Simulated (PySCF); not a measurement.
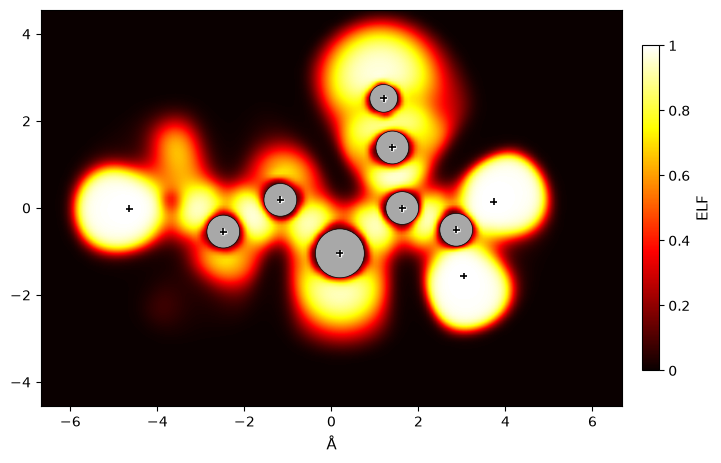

The electron localisation function on a plane through atoms (crosses mark nuclei in the plane; grey discs cover the cores).

Theory: PBE0/pcSseg-1, SCF density, gas phase, non-relativistic (PySCF).

Candidates:
A. C5H5P (SMILES c1ccpcc1)
B. C6H7ClO2Si (SMILES Cc1oc(C(=O)Cl)cc1[SiH3])
C. C7H9NS (SMILES C=C(C#N)SCC1CC1)

Question: Which system is this?

Answer: Candidate C: C7H9NS on the plane of atoms C3, C2 and S5, which holds C, N, S and H. C–N (1.15 Å): the ELF peaks at about 0.90 between the atoms: a short, multiple covalent bond. C–C (1.34 Å): the ELF peaks at about 0.95 between the atoms: a short, multiple covalent bond.

Timing: 3 timed runs behind this (PBE0/pcSseg-1 NMR shielding; inputs of 11 to 18 atoms) needed 15 to 58 s of wall time each, on one thread of Arm Neoverse V1. The hosts were shared with other jobs, which can slow a run.
